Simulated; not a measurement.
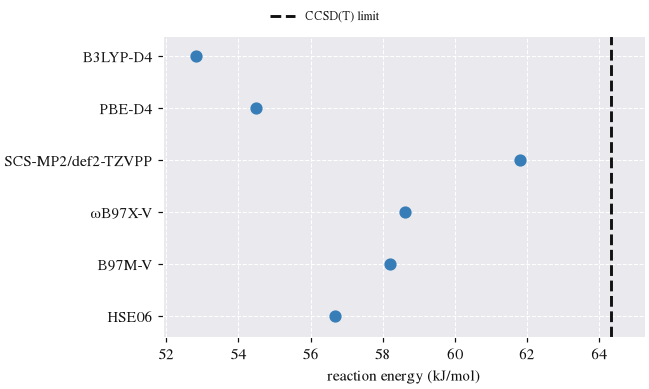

Electronic reaction energy of Si₂H₆Se ([SiH3][SiH2][SeH]) + H₂Se ([SeH2]) → H₂Se₂ ([SeH][SeH]) + Si₂H₆ ([SiH3][SiH3]) (SMILES in brackets) at several levels (functionals in def2-TZVPP unless a basis is named), isolated molecules at PBE0-D4 triple-zeta geometries, minima by their frequencies, no zero-point or thermal terms. The line is frozen-core CCSD(T) at the basis limit (MP2 extrapolated from triple and quadruple zeta, plus CCSD(T) less MP2 in a smaller set). No dispersion term is added to HSE06. The distance of SCS-MP2/def2-TZVPP to the limit includes basis error.

Which level comes closest to the line (CCSD(T) limit), and which misses most?

Closest SCS-MP2/def2-TZVPP (61.8 kJ/mol), against 64.3 kJ/mol; farthest B3LYP-D4 (52.8 kJ/mol).

What range do the values span, the line included?

From 52.8 kJ/mol (B3LYP-D4) to 64.3 kJ/mol (CCSD(T) limit).

Known limits of this run: no scalar relativity up to krypton; outer-core shells are correlated without core-valence functions, which makes the correlated values less sure.
